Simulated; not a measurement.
System: the Es³⁺ ion, configuration [Rn] 5f10 (high spin). Theory: scalar-relativistic Kohn-Sham, PBE, spin-polarised, spherical densities, finite nucleus (computed with the in-house radial solver).

```
Z 99
configuration [Rn] 5f10
relativity scalar-relativistic
functional pbe,pbe
spin polarised
nucleus finite rms 5.8505 fm
c 137.035999084
```

Launched within a batch that task.json describes:
```bash
python run_ks.py task.json out
```

Wanted: the radial spin density.

The curve integrates to 4 unpaired electrons, held by 5f (+4). Its largest value, 4.45 electrons/bohr, lies near r = 0.85 bohr. Regions of the opposite sign are negligible.

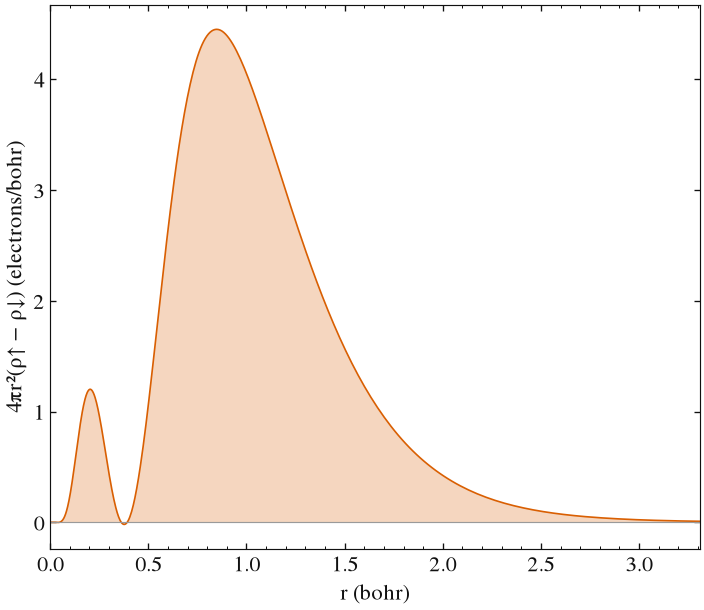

Time and hardware: the run behind this took 0.34 s on one thread (processor not recorded).
